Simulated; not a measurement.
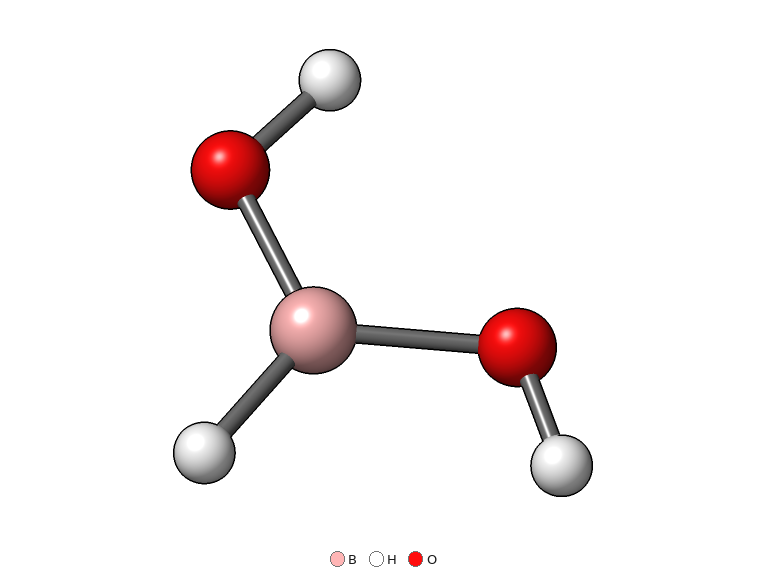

Harmonic vibrations computed with RKS PBE0-D4/def2-TZVP at a stationary point of the same level.

> Is this a minimum or a saddle point?

A minimum: no imaginary frequency, and the lowest mode lies at 476 cm⁻¹.

> How many vibrational modes are there, and where do they lie?

12 modes: 476, 531, 636, 927, 966, 1008, 1113, 1248, 1467, 2623, 3854, 3916 cm⁻¹.

The PBE0-D4/def2-TZVP vibrational analysis behind this (6 atoms in its input) needed 20 s (wall time) on 4 threads of Intel Xeon Platinum 8259CL. The host was shared, and the program was a development build.
